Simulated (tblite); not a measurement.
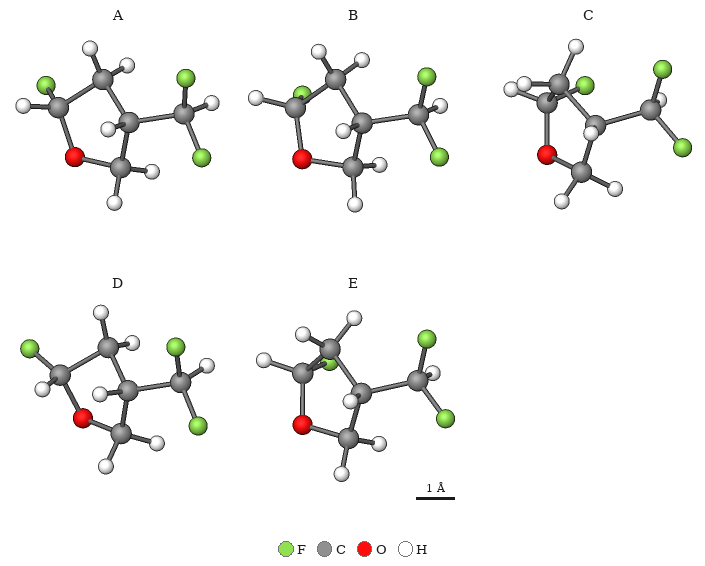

5 geometries from one relaxation of C₅H₇F₃O, in shuffled order. The picture is a ball-and-stick view, seen at a tilt.

The calculation used GFN2-xTB geometry optimisation, gas phase in tblite 0.8.0. 

Put them in the order of the run, from the start to the converged end.

Answer. D, A, B, E, C. They are steps 0, 17, 33, 66, 116, at +25.1 kcal/mol, +6.18 kcal/mol, +2.11 kcal/mol, +0.89 kcal/mol relative to the last. After 116 geometry steps the energy has fallen by 25.1 kcal/mol. The atom that moves furthest after the best rigid fit is an F atom (2.28 Å). By element the largest moves are F 2.28 Å, H 1.91 Å, C 0.83 Å, O 0.33 Å. Near-neighbour distances that change, for instance: C–F 1.416 → 1.355 Å, C–F 1.343 → 1.395 Å, C–C 1.485 → 1.527 Å, C–O 1.405 → 1.367 Å. Bond angles that change, for instance: F–C–H 116.2° → 105.4°, C–C–H 105.7° → 116.0°, O–C–C 98.5° → 107.1°. The run took 0.69 s on 1 thread of Arm Neoverse V1, on a shared host.
